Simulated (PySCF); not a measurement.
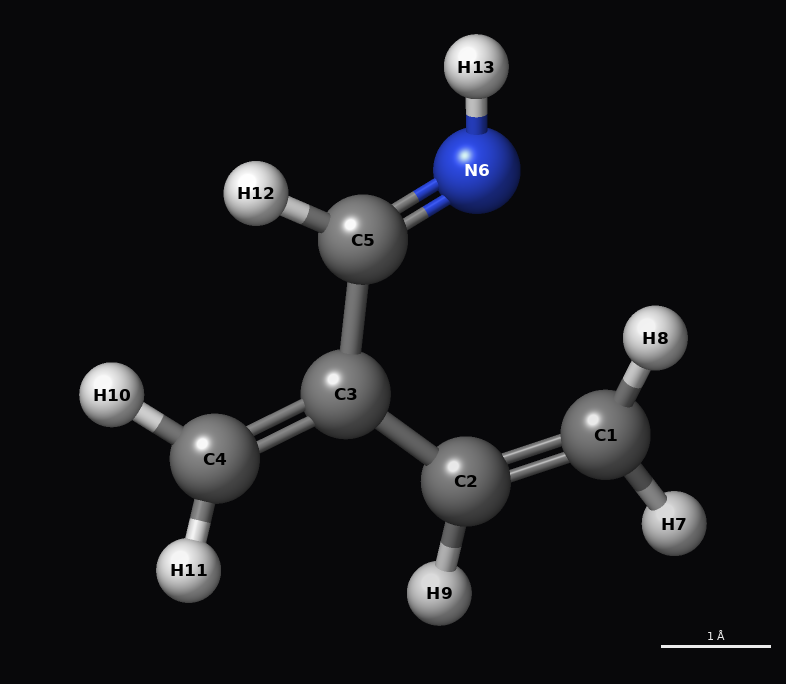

Atoms carry their numbers in the input. Geometry: a distorted geometry made from a computed GFN2-xTB structure, not a minimum.

How are the neighbours of atom 4 arranged?

Answer. C4 has 3 neighbours (C3 at 1.38, H10 at 1.13, H11 at 1.06 Å); the arrangement is trigonal planar.

What is the geometry at C5?

Answer. C5 has 3 neighbours (C3 at 1.48, N6 at 1.26, H12 at 1.14 Å); the arrangement is trigonal planar.

Describe the coordination of atom 6.

Answer. N6 has 2 neighbours (C5 at 1.26, H13 at 1.03 Å); the arrangement is bent.

How are the neighbours of atom 3 arranged?

Answer. C3 has 3 neighbours (C2 at 1.44, C4 at 1.38, C5 at 1.48 Å); the arrangement is trigonal planar.

What is the dihedral angle C4–C3–C5–N6?

Answer. 179° in size, that is anti.

Cost: the PBE0/pcSseg-1 NMR shielding run behind this (13 atoms in its input) needed 10 s of wall time on one thread (processor not recorded).
